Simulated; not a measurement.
# Molecular dynamics, with input and output: GeH2ClF2 (part 1 of 4)

System: GeH2ClF2, multiplicity 2.
Method: UKS B3LYP-D4/def2-SVP.

It belongs to a series of runs on one base structure; here: dynamics from the highest image of the converged band. Figures and captions count atoms from 1; the log counts them from 0 in places.

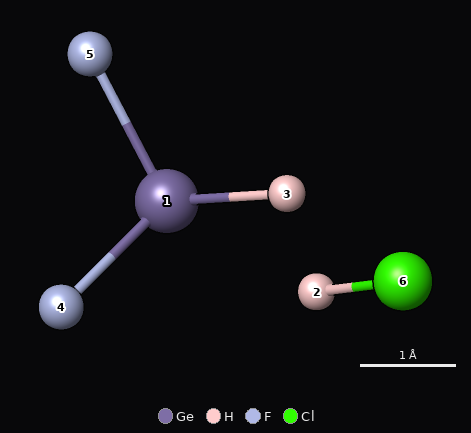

**Figure 1.** The starting structure (ball-and-stick view, seen at a tilt; atoms are numbered from 1 in the order of the input). Sticks mark near contacts.

## Input
```yaml
crystal:
  periodic: [false, false, false]
  atoms:
    - { symbol: Ge, position_ang: [-0.09085, -0.004908, -0.260281] }
    - { symbol: H, position_ang: [-0.816254, 0.027016, 3.389364] }
    - { symbol: H, position_ang: [1.482483, -0.026923, -0.246981] }
    - { symbol: F, position_ang: [-0.559199, 1.374863, -1.231071] }
    - { symbol: F, position_ang: [-0.597969, -1.380314, -1.217694] }
    - { symbol: Cl, position_ang: [0.46079, 0.010267, 3.201661] }
magnetization:
  spin_polarized: true
  initial_magnetization: 1
basis:
  gaussian: { orbitals: def2-SVP }
hamiltonian:
  xc: b3lyp
  dispersion: d4
md:
  timestep: 0.5
  n_steps: 200
  ensemble: nve
  temperature: 100.0
  initial_velocities: maxwell_boltzmann
  seed: 8398
```

Hardware: 4 threads of Arm Neoverse V1, 24 GiB of memory available, shared host.

Launched with:
```bash
dft run input.yaml --threads 4 --pin off --max-ram 5120MiB --backend cpu --events-out ev --progress --plain --runs-dir out
```

## The program's output
```
Engine: dft, aarch64-unknown-linux-gnu
Functional definition: B3LYP
  parameter a0 = 0.2
  parameter ax = 0.72
  parameter ac = 0.81
  exchange = (1 - a0 - ax)*slater_x + ax*b88_x + a0*exact_x
  correlation = (1 - ac)*vwn_rpa_c + ac*lyp_c
901 factors; integrals over basis functions are off by at most 3.5e-4 eV
mean field evaluation 1: about -74490.3844 eV, gradient 3.4e1 eV
mean field evaluation 2: about -74478.2560 eV, gradient 7.1e1 eV
mean field evaluation 4: about -74494.1515 eV, gradient 1.6e0 eV
mean field evaluation 8: about -74494.1690 eV, gradient 7.4e-2 eV
mean field evaluation 16: about -74494.1690 eV, gradient 7.2e-5 eV
mean field -74494.16900614 eV, -2737.6102170142 hartree, gradient 7.2e-5 eV, S^2 0.752891; 0 other end points of the search recorded, 0 dependent functions left out
the calculation of the forces begins
reference -74494.16923813 eV, -2737.6102255399 hartree; 35, 34 occupied and 53, 54 virtual orbitals, 901 factors
md step     0: t =     0.00 fs  T =   100.0 K  F+E_penalty+E_count = -74494.31863811 eV  E_kin = 0.051704 eV  conserved = -74494.26693411 eV  (29 SCF iters)
these checks for a lower state are left out or cut short: starts, cluster_reference, orbital_swaps, neighbouring_geometries, increment
901 factors; integrals over basis functions are off by at most 3.5e-4 eV
mean field -74494.16880733 eV, -2737.6102097083 hartree, gradient 1.2e-5 eV, S^2 0.752889; 0 other end points of the search recorded, 0 dependent functions left out
the calculation of the forces begins
reference -74494.16903931 eV, -2737.6102182334 hartree; 35, 34 occupied and 53, 54 virtual orbitals, 901 factors
md step     1: t =     0.50 fs  T =    99.6 K  F+E_penalty+E_count = -74494.31841597 eV  E_kin = 0.051486 eV  conserved = -74494.26693014 eV  (27 SCF iters)
[... from here on the SCF iterations and repeated set-up lines of each step are left out, up to the last step ...]
md step     2: t =     1.00 fs  T =    98.5 K  F+E_penalty+E_count = -74494.31782948 eV  E_kin = 0.050908 eV  conserved = -74494.26692117 eV  (27 SCF iters)
md step     3: t =     1.50 fs  T =    96.9 K  F+E_penalty+E_count = -74494.31701661 eV  E_kin = 0.050107 eV  conserved = -74494.26690979 eV  (27 SCF iters)
md step     4: t =     2.00 fs  T =    95.3 K  F+E_penalty+E_count = -74494.31615258 eV  E_kin = 0.049253 eV  conserved = -74494.26689961 eV  (27 SCF iters)
md step     5: t =     2.50 fs  T =    93.8 K  F+E_penalty+E_count = -74494.31539469 eV  E_kin = 0.048501 eV  conserved = -74494.26689385 eV  (27 SCF iters)
md step     6: t =     3.00 fs  T =    92.7 K  F+E_penalty+E_count = -74494.31483215 eV  E_kin = 0.047938 eV  conserved = -74494.26689429 eV  (27 SCF iters)
md step     7: t =     3.50 fs  T =    92.0 K  F+E_penalty+E_count = -74494.31445802 eV  E_kin = 0.047558 eV  conserved = -74494.26690023 eV  (27 SCF iters)
md step     8: t =     4.00 fs  T =    91.4 K  F+E_penalty+E_count = -74494.31417599 eV  E_kin = 0.047266 eV  conserved = -74494.26691005 eV  (27 SCF iters)
md step     9: t =     4.50 fs  T =    90.7 K  F+E_penalty+E_count = -74494.31383432 eV  E_kin = 0.046914 eV  conserved = -74494.26691994 eV  (26 SCF iters)
md step    10: t =     5.00 fs  T =    89.7 K  F+E_penalty+E_count = -74494.31328072 eV  E_kin = 0.046354 eV  conserved = -74494.26692656 eV  (27 SCF iters)
md step    11: t =     5.50 fs  T =    88.0 K  F+E_penalty+E_count = -74494.31241380 eV  E_kin = 0.045486 eV  conserved = -74494.26692782 eV  (27 SCF iters)
md step    12: t =     6.00 fs  T =    85.7 K  F+E_penalty+E_count = -74494.31121620 eV  E_kin = 0.044293 eV  conserved = -74494.26692333 eV  (27 SCF iters)
md step    13: t =     6.50 fs  T =    82.9 K  F+E_penalty+E_count = -74494.30976048 eV  E_kin = 0.042846 eV  conserved = -74494.26691446 eV  (27 SCF iters)
md step    14: t =     7.00 fs  T =    79.8 K  F+E_penalty+E_count = -74494.30818817 eV  E_kin = 0.041284 eV  conserved = -74494.26690370 eV  (27 SCF iters)
md step    15: t =     7.50 fs  T =    76.9 K  F+E_penalty+E_count = -74494.30667057 eV  E_kin = 0.039777 eV  conserved = -74494.26689393 eV  (27 SCF iters)
md step    16: t =     8.00 fs  T =    74.4 K  F+E_penalty+E_count = -74494.30536325 eV  E_kin = 0.038476 eV  conserved = -74494.26688762 eV  (27 SCF iters)
md step    17: t =     8.50 fs  T =    72.5 K  F+E_penalty+E_count = -74494.30436667 eV  E_kin = 0.037480 eV  conserved = -74494.26688627 eV  (27 SCF iters)
md step    18: t =     9.00 fs  T =    71.2 K  F+E_penalty+E_count = -74494.30370226 eV  E_kin = 0.036812 eV  conserved = -74494.26689008 eV  (26 SCF iters)
md step    19: t =     9.50 fs  T =    70.4 K  F+E_penalty+E_count = -74494.30330935 eV  E_kin = 0.036411 eV  conserved = -74494.26689789 eV  (26 SCF iters)
md step    20: t =    10.00 fs  T =    69.9 K  F+E_penalty+E_count = -74494.30306368 eV  E_kin = 0.036156 eV  conserved = -74494.26690744 eV  (26 SCF iters)
md step    21: t =    10.50 fs  T =    69.4 K  F+E_penalty+E_count = -74494.30281327 eV  E_kin = 0.035897 eV  conserved = -74494.26691592 eV  (29 SCF iters)
md step    22: t =    11.00 fs  T =    68.7 K  F+E_penalty+E_count = -74494.30242314 eV  E_kin = 0.035502 eV  conserved = -74494.26692066 eV  (27 SCF iters)
md step    23: t =    11.50 fs  T =    67.5 K  F+E_penalty+E_count = -74494.30181717 eV  E_kin = 0.034897 eV  conserved = -74494.26691997 eV  (27 SCF iters)
md step    24: t =    12.00 fs  T =    65.9 K  F+E_penalty+E_count = -74494.30100461 eV  E_kin = 0.034091 eV  conserved = -74494.26691374 eV  (26 SCF iters)
md step    25: t =    12.50 fs  T =    64.2 K  F+E_penalty+E_count = -74494.30008139 eV  E_kin = 0.033178 eV  conserved = -74494.26690367 eV  (26 SCF iters)
md step    26: t =    13.00 fs  T =    62.5 K  F+E_penalty+E_count = -74494.29920331 eV  E_kin = 0.032310 eV  conserved = -74494.26689288 eV  (26 SCF iters)
md step    27: t =    13.50 fs  T =    61.2 K  F+E_penalty+E_count = -74494.29853739 eV  E_kin = 0.031652 eV  conserved = -74494.26688493 eV  (26 SCF iters)
md step    28: t =    14.00 fs  T =    60.6 K  F+E_penalty+E_count = -74494.29820660 eV  E_kin = 0.031324 eV  conserved = -74494.26688257 eV  (25 SCF iters)
md step    29: t =    14.50 fs  T =    60.7 K  F+E_penalty+E_count = -74494.29824716 eV  E_kin = 0.031360 eV  conserved = -74494.26688674 eV  (25 SCF iters)
md step    30: t =    15.00 fs  T =    61.3 K  F+E_penalty+E_count = -74494.29859424 eV  E_kin = 0.031698 eV  conserved = -74494.26689616 eV  (26 SCF iters)
md step    31: t =    15.50 fs  T =    62.3 K  F+E_penalty+E_count = -74494.29910147 eV  E_kin = 0.032194 eV  conserved = -74494.26690784 eV  (26 SCF iters)
md step    32: t =    16.00 fs  T =    63.2 K  F+E_penalty+E_count = -74494.29958707 eV  E_kin = 0.032669 eV  conserved = -74494.26691820 eV  (26 SCF iters)
md step    33: t =    16.50 fs  T =    63.8 K  F+E_penalty+E_count = -74494.29988971 eV  E_kin = 0.032965 eV  conserved = -74494.26692425 eV  (26 SCF iters)
md step    34: t =    17.00 fs  T =    63.8 K  F+E_penalty+E_count = -74494.29991520 eV  E_kin = 0.032991 eV  conserved = -74494.26692454 eV  (26 SCF iters)
md step    35: t =    17.50 fs  T =    63.3 K  F+E_penalty+E_count = -74494.29965963 eV  E_kin = 0.032740 eV  conserved = -74494.26691941 eV  (26 SCF iters)
md step    36: t =    18.00 fs  T =    62.5 K  F+E_penalty+E_count = -74494.29920414 eV  E_kin = 0.032293 eV  conserved = -74494.26691075 eV  (26 SCF iters)
md step    37: t =    18.50 fs  T =    61.5 K  F+E_penalty+E_count = -74494.29868550 eV  E_kin = 0.031784 eV  conserved = -74494.26690131 eV  (25 SCF iters)
md step    38: t =    19.00 fs  T =    60.7 K  F+E_penalty+E_count = -74494.29825290 eV  E_kin = 0.031359 eV  conserved = -74494.26689390 eV  (26 SCF iters)
md step    39: t =    19.50 fs  T =    60.2 K  F+E_penalty+E_count = -74494.29802356 eV  E_kin = 0.031133 eV  conserved = -74494.26689065 eV  (26 SCF iters)
md step    40: t =    20.00 fs  T =    60.3 K  F+E_penalty+E_count = -74494.29804877 eV  E_kin = 0.031156 eV  conserved = -74494.26689256 eV  (26 SCF iters)
md step    41: t =    20.50 fs  T =    60.7 K  F+E_penalty+E_count = -74494.29829813 eV  E_kin = 0.031399 eV  conserved = -74494.26689924 eV  (26 SCF iters)
md step    42: t =    21.00 fs  T =    61.4 K  F+E_penalty+E_count = -74494.29866565 eV  E_kin = 0.031757 eV  conserved = -74494.26690903 eV  (26 SCF iters)
md step    43: t =    21.50 fs  T =    62.0 K  F+E_penalty+E_count = -74494.29899637 eV  E_kin = 0.032077 eV  conserved = -74494.26691936 eV  (26 SCF iters)
md step    44: t =    22.00 fs  T =    62.3 K  F+E_penalty+E_count = -74494.29912732 eV  E_kin = 0.032200 eV  conserved = -74494.26692731 eV  (29 SCF iters)
md step    45: t =    22.50 fs  T =    61.9 K  F+E_penalty+E_count = -74494.29893318 eV  E_kin = 0.032003 eV  conserved = -74494.26693050 eV  (26 SCF iters)
md step    46: t =    23.00 fs  T =    60.8 K  F+E_penalty+E_count = -74494.29836389 eV  E_kin = 0.031436 eV  conserved = -74494.26692817 eV  (26 SCF iters)
md step    47: t =    23.50 fs  T =    59.1 K  F+E_penalty+E_count = -74494.29746039 eV  E_kin = 0.030541 eV  conserved = -74494.26691985 eV  (26 SCF iters)
md step    48: t =    24.00 fs  T =    56.9 K  F+E_penalty+E_count = -74494.29634813 eV  E_kin = 0.029439 eV  conserved = -74494.26690896 eV  (26 SCF iters)
md step    49: t =    24.50 fs  T =    54.7 K  F+E_penalty+E_count = -74494.29519650 eV  E_kin = 0.028298 eV  conserved = -74494.26689858 eV  (26 SCF iters)
md step    50: t =    25.00 fs  T =    52.8 K  F+E_penalty+E_count = -74494.29416713 eV  E_kin = 0.027275 eV  conserved = -74494.26689209 eV  (26 SCF iters)
md step    51: t =    25.50 fs  T =    51.2 K  F+E_penalty+E_count = -74494.29336091 eV  E_kin = 0.026469 eV  conserved = -74494.26689168 eV  (23 SCF iters)
md step    52: t =    26.00 fs  T =    50.1 K  F+E_penalty+E_count = -74494.29278530 eV  E_kin = 0.025888 eV  conserved = -74494.26689731 eV  (26 SCF iters)
md step    53: t =    26.50 fs  T =    49.2 K  F+E_penalty+E_count = -74494.29235350 eV  E_kin = 0.025447 eV  conserved = -74494.26690689 eV  (25 SCF iters)
md step    54: t =    27.00 fs  T =    48.4 K  F+E_penalty+E_count = -74494.29191602 eV  E_kin = 0.024999 eV  conserved = -74494.26691713 eV  (26 SCF iters)
md step    55: t =    27.50 fs  T =    47.2 K  F+E_penalty+E_count = -74494.29131255 eV  E_kin = 0.024388 eV  conserved = -74494.26692460 eV  (26 SCF iters)
md step    56: t =    28.00 fs  T =    45.4 K  F+E_penalty+E_count = -74494.29042568 eV  E_kin = 0.023499 eV  conserved = -74494.26692690 eV  (26 SCF iters)
md step    57: t =    28.50 fs  T =    43.1 K  F+E_penalty+E_count = -74494.28921848 eV  E_kin = 0.022295 eV  conserved = -74494.26692334 eV  (26 SCF iters)
md step    58: t =    29.00 fs  T =    40.3 K  F+E_penalty+E_count = -74494.28774561 eV  E_kin = 0.020830 eV  conserved = -74494.26691511 eV  (26 SCF iters)
md step    59: t =    29.50 fs  T =    37.2 K  F+E_penalty+E_count = -74494.28613634 eV  E_kin = 0.019232 eV  conserved = -74494.26690447 eV  (26 SCF iters)
md step    60: t =    30.00 fs  T =    34.2 K  F+E_penalty+E_count = -74494.28455794 eV  E_kin = 0.017664 eV  conserved = -74494.26689434 eV  (26 SCF iters)
md step    61: t =    30.50 fs  T =    31.5 K  F+E_penalty+E_count = -74494.28317000 eV  E_kin = 0.016283 eV  conserved = -74494.26688740 eV  (23 SCF iters)
md step    62: t =    31.00 fs  T =    29.4 K  F+E_penalty+E_count = -74494.28208294 eV  E_kin = 0.015198 eV  conserved = -74494.26688531 eV  (24 SCF iters)
md step    63: t =    31.50 fs  T =    27.9 K  F+E_penalty+E_count = -74494.28133085 eV  E_kin = 0.014442 eV  conserved = -74494.26688847 eV  (24 SCF iters)
md step    64: t =    32.00 fs  T =    27.0 K  F+E_penalty+E_count = -74494.28086461 eV  E_kin = 0.013969 eV  conserved = -74494.26689597 eV  (24 SCF iters)
md step    65: t =    32.50 fs  T =    26.4 K  F+E_penalty+E_count = -74494.28056700 eV  E_kin = 0.013661 eV  conserved = -74494.26690569 eV  (24 SCF iters)
md step    66: t =    33.00 fs  T =    25.9 K  F+E_penalty+E_count = -74494.28028633 eV  E_kin = 0.013372 eV  conserved = -74494.26691483 eV  (24 SCF iters)
md step    67: t =    33.50 fs  T =    25.1 K  F+E_penalty+E_count = -74494.27988088 eV  E_kin = 0.012960 eV  conserved = -74494.26692057 eV  (29 SCF iters)
md step    68: t =    34.00 fs  T =    23.9 K  F+E_penalty+E_count = -74494.27926255 eV  E_kin = 0.012342 eV  conserved = -74494.26692093 eV  (27 SCF iters)
md step    69: t =    34.50 fs  T =    22.3 K  F+E_penalty+E_count = -74494.27842725 eV  E_kin = 0.011512 eV  conserved = -74494.26691552 eV  (27 SCF iters)
md step    70: t =    35.00 fs  T =    20.4 K  F+E_penalty+E_count = -74494.27746169 eV  E_kin = 0.010556 eV  conserved = -74494.26690608 eV  (24 SCF iters)
md step    71: t =    35.50 fs  T =    18.6 K  F+E_penalty+E_count = -74494.27651994 eV  E_kin = 0.009625 eV  conserved = -74494.26689485 eV  (24 SCF iters)
md step    72: t =    36.00 fs  T =    17.2 K  F+E_penalty+E_count = -74494.27577944 eV  E_kin = 0.008894 eV  conserved = -74494.26688572 eV  (25 SCF iters)
md step    73: t =    36.50 fs  T =    16.4 K  F+E_penalty+E_count = -74494.27538369 eV  E_kin = 0.008502 eV  conserved = -74494.26688171 eV  (23 SCF iters)
md step    74: t =    37.00 fs  T =    16.5 K  F+E_penalty+E_count = -74494.27539571 eV  E_kin = 0.008512 eV  conserved = -74494.26688417 eV  (23 SCF iters)
md step    75: t =    37.50 fs  T =    17.2 K  F+E_penalty+E_count = -74494.27577720 eV  E_kin = 0.008885 eV  conserved = -74494.26689228 eV  (23 SCF iters)
md step    76: t =    38.00 fs  T =    18.4 K  F+E_penalty+E_count = -74494.27640166 eV  E_kin = 0.009498 eV  conserved = -74494.26690332 eV  (23 SCF iters)
md step    77: t =    38.50 fs  T =    19.7 K  F+E_penalty+E_count = -74494.27709628 eV  E_kin = 0.010183 eV  conserved = -74494.26691377 eV  (23 SCF iters)
md step    78: t =    39.00 fs  T =    20.8 K  F+E_penalty+E_count = -74494.27769726 eV  E_kin = 0.010777 eV  conserved = -74494.26692042 eV  (27 SCF iters)
md step    79: t =    39.50 fs  T =    21.6 K  F+E_penalty+E_count = -74494.27809918 eV  E_kin = 0.011178 eV  conserved = -74494.26692150 eV  (27 SCF iters)
md step    80: t =    40.00 fs  T =    22.0 K  F+E_penalty+E_count = -74494.27828302 eV  E_kin = 0.011366 eV  conserved = -74494.26691710 eV  (27 SCF iters)
md step    81: t =    40.50 fs  T =    22.1 K  F+E_penalty+E_count = -74494.27831608 eV  E_kin = 0.011407 eV  conserved = -74494.26690889 eV  (24 SCF iters)
md step    82: t =    41.00 fs  T =    22.1 K  F+E_penalty+E_count = -74494.27832651 eV  E_kin = 0.011427 eV  conserved = -74494.26689951 eV  (24 SCF iters)
md step    83: t =    41.50 fs  T =    22.4 K  F+E_penalty+E_count = -74494.27846192 eV  E_kin = 0.011570 eV  conserved = -74494.26689174 eV  (24 SCF iters)
md step    84: t =    42.00 fs  T =    23.1 K  F+E_penalty+E_count = -74494.27884483 eV  E_kin = 0.011957 eV  conserved = -74494.26688787 eV  (24 SCF iters)
md step    85: t =    42.50 fs  T =    24.5 K  F+E_penalty+E_count = -74494.27953641 eV  E_kin = 0.012647 eV  conserved = -74494.26688905 eV  (24 SCF iters)
md step    86: t =    43.00 fs  T =    26.3 K  F+E_penalty+E_count = -74494.28051771 eV  E_kin = 0.013622 eV  conserved = -74494.26689523 eV  (24 SCF iters)
md step    87: t =    43.50 fs  T =    28.6 K  F+E_penalty+E_count = -74494.28169184 eV  E_kin = 0.014787 eV  conserved = -74494.26690489 eV  (25 SCF iters)
md step    88: t =    44.00 fs  T =    30.9 K  F+E_penalty+E_count = -74494.28290718 eV  E_kin = 0.015992 eV  conserved = -74494.26691523 eV  (24 SCF iters)
md step    89: t =    44.50 fs  T =    33.0 K  F+E_penalty+E_count = -74494.28399793 eV  E_kin = 0.017074 eV  conserved = -74494.26692403 eV  (27 SCF iters)
md step    90: t =    45.00 fs  T =    34.6 K  F+E_penalty+E_count = -74494.28482735 eV  E_kin = 0.017899 eV  conserved = -74494.26692841 eV  (27 SCF iters)
md step    91: t =    45.50 fs  T =    35.6 K  F+E_penalty+E_count = -74494.28532868 eV  E_kin = 0.018402 eV  conserved = -74494.26692700 eV  (30 SCF iters)
md step    92: t =    46.00 fs  T =    36.0 K  F+E_penalty+E_count = -74494.28552611 eV  E_kin = 0.018606 eV  conserved = -74494.26692011 eV  (27 SCF iters)
md step    93: t =    46.50 fs  T =    36.0 K  F+E_penalty+E_count = -74494.28552938 eV  E_kin = 0.018620 eV  conserved = -74494.26690983 eV  (27 SCF iters)
md step    94: t =    47.00 fs  T =    36.0 K  F+E_penalty+E_count = -74494.28550030 eV  E_kin = 0.018601 eV  conserved = -74494.26689917 eV  (24 SCF iters)
md step    95: t =    47.50 fs  T =    36.2 K  F+E_penalty+E_count = -74494.28560201 eV  E_kin = 0.018710 eV  conserved = -74494.26689232 eV  (24 SCF iters)
md step    96: t =    48.00 fs  T =    36.8 K  F+E_penalty+E_count = -74494.28594241 eV  E_kin = 0.019051 eV  conserved = -74494.26689131 eV  (24 SCF iters)
md step    97: t =    48.50 fs  T =    38.0 K  F+E_penalty+E_count = -74494.28653840 eV  E_kin = 0.019641 eV  conserved = -74494.26689696 eV  (24 SCF iters)
md step    98: t =    49.00 fs  T =    39.5 K  F+E_penalty+E_count = -74494.28730737 eV  E_kin = 0.020401 eV  conserved = -74494.26690682 eV  (24 SCF iters)
md step    99: t =    49.50 fs  T =    41.0 K  F+E_penalty+E_count = -74494.28809617 eV  E_kin = 0.021178 eV  conserved = -74494.26691800 eV  (27 SCF iters)
md step   100: t =    50.00 fs  T =    42.2 K  F+E_penalty+E_count = -74494.28872980 eV  E_kin = 0.021803 eV  conserved = -74494.26692688 eV  (27 SCF iters)
md step   101: t =    50.50 fs  T =    42.8 K  F+E_penalty+E_count = -74494.28906749 eV  E_kin = 0.022137 eV  conserved = -74494.26693088 eV  (27 SCF iters)
md step   102: t =    51.00 fs  T =    42.8 K  F+E_penalty+E_count = -74494.28904490 eV  E_kin = 0.022116 eV  conserved = -74494.26692893 eV  (28 SCF iters)
md step   103: t =    51.50 fs  T =    42.1 K  F+E_penalty+E_count = -74494.28869112 eV  E_kin = 0.021769 eV  conserved = -74494.26692178 eV  (27 SCF iters)
md step   104: t =    52.00 fs  T =    41.0 K  F+E_penalty+E_count = -74494.28811716 eV  E_kin = 0.021206 eV  conserved = -74494.26691162 eV  (27 SCF iters)
md step   105: t =    52.50 fs  T =    39.8 K  F+E_penalty+E_count = -74494.28748226 eV  E_kin = 0.020581 eV  conserved = -74494.26690132 eV  (24 SCF iters)
md step   106: t =    53.00 fs  T =    38.8 K  F+E_penalty+E_count = -74494.28694900 eV  E_kin = 0.020055 eV  conserved = -74494.26689350 eV  (24 SCF iters)
```

The B3LYP-D4/def2-SVP dynamics run behind this (6 atoms in its input) took 4.8 min of wall time on 4 threads of Arm Neoverse V1. The machine was shared, so the time is rough. The program was a development build.
